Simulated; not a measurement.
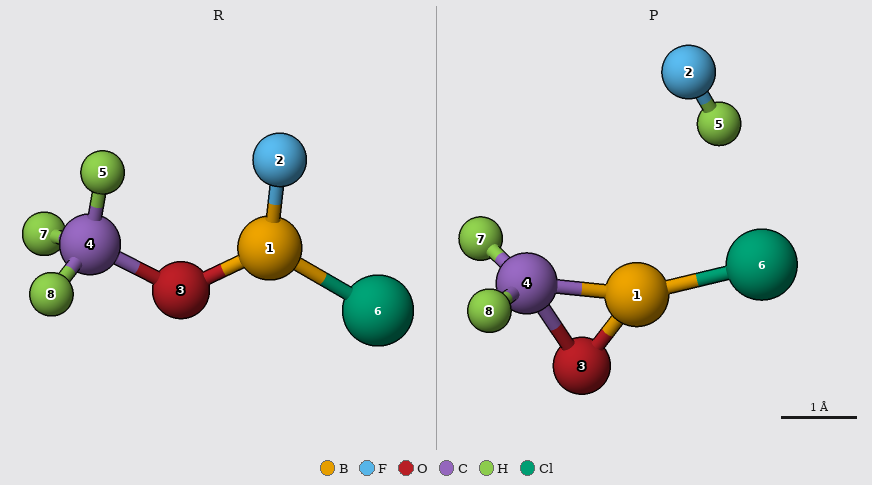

Reactant (R) and product (P) of one elementary step of CH3BClFO. The picture is a ball-and-stick view, seen face on.

Stationary points at PBE0-D4/def2-TZVP, single-point energies with CCSD(T)/CBS (def2-TZVPP where no basis is named). The energies are electronic, without zero-point or thermal terms, and both ends are the minima reached downhill from the saddle, with any fragments still in contact. CCSD(T)/CBS stands for a frozen-core estimate: MP2 correlation extrapolated from def2-TZVPP and def2-QZVPP, CCSD(T) minus MP2 from the smaller set.

R:
```xyz
8

B     0.2109   -1.2322   -0.2845
F     0.6012   -0.9179   -1.5134
O    -0.1759   -0.3108    0.6004
C    -0.2020    1.0764    0.3004
H     0.1332    1.2776   -0.7181
Cl    0.2088   -2.9228    0.1804
H    -1.2237    1.4366    0.4269
H     0.4476    1.5932    1.0078
```

P:
```xyz
8

B    -0.2227   -0.6072    0.5990
F     1.1339   -0.0674   -2.6344
O    -0.7470   -0.2906    1.7684
C    -0.4060    0.8612    0.8324
H     0.9155   -0.7355   -2.0314
Cl    0.2262   -2.0414   -0.2521
H    -1.2896    1.3935    0.4952
H     0.3897    1.4876    1.2227
```

Predict the saddle point between them and the barrier.

Answer. Counted by bonded pieces, R holds CH₃BClFO and P holds CH₂BClO + HF. From R over the saddle to P, bonds form: B1–C4 (2.42 → 1.60 → 1.50 Å), F2–H5 (2.38 → 1.09 → 0.93 Å). Bonds break: B1–F2 (1.33 → 1.69 → 3.55 Å), C4–H5 (1.09 → 1.58 → 3.54 Å). The saddle has one imaginary mode, 1016i cm⁻¹. With CCSD(T)/CBS the barrier is 4.04 eV from R and 0.97 eV from P, and P lies 3.07 eV above R. By Pauling bond orders of the changing bonds the saddle lies closer to P, the higher end, as Hammond's postulate suggests.

Saddle geometry:

```xyz
8

B    -0.0034   -0.7817   -0.0135
F     0.0317   -0.4352   -1.6723
O    -1.1017   -0.3318    0.6235
C    -0.1108    0.7450    0.4643
H     0.3262    0.3681   -1.0046
Cl    0.9984   -2.1788    0.2623
H    -0.5473    1.6075   -0.0427
H     0.4069    1.0069    1.3829
```

The saddle point in the same view, with dashed sticks for the bonds that form or break:

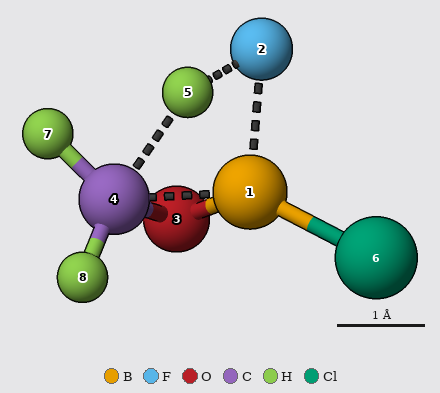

Time and hardware: 3 of the runs behind this (PBE0-D4/def2-TZVP vibrational analysis; inputs of 8 atoms) needed 58 to 62 s of wall time each, on 4 threads (processor not recorded). The program was a development build.
